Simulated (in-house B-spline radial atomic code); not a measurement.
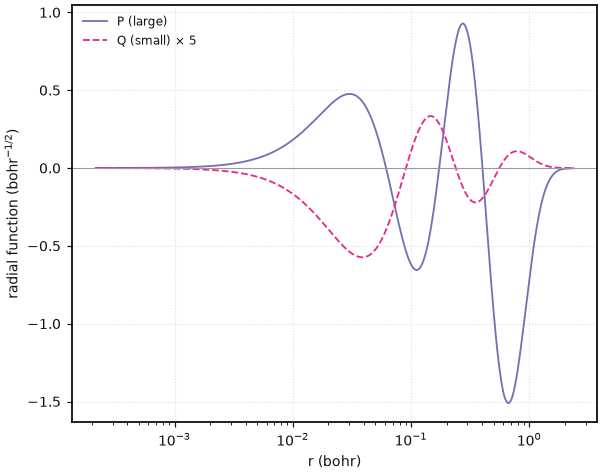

System: Np²⁹⁺ (Z = 93, 64 electrons), configuration [Kr] 4d10 4f14 5s2 5p2 (open shells shared over both j by 2j + 1). Theory: Dirac-Coulomb LDA (Slater, PW92), spherical fractional occupations, Fermi nucleus, basis-set limit (computed with an in-house B-spline radial code).

The plot shows the large and small radial components of one occupied spinor.

**Which spinor (n, l, j) is it?**

It is 5p3/2. The spinor has κ = −2: the large component has l = 1 and 3 radial nodes (r = 0.0615, 0.173 and 0.402 bohr), the small one has l = 2. The small component carries 0.13 % of the norm; ⟨r⟩ = 0.671 bohr and the eigenvalue is −883.2 eV. The nodes of P give n − l − 1 and its extent picks the shell; Q has as many nodes as P for κ < 0 and one more for κ > 0.

Time and hardware: the calculation behind this needed 1.1 s on one thread (processor not recorded).
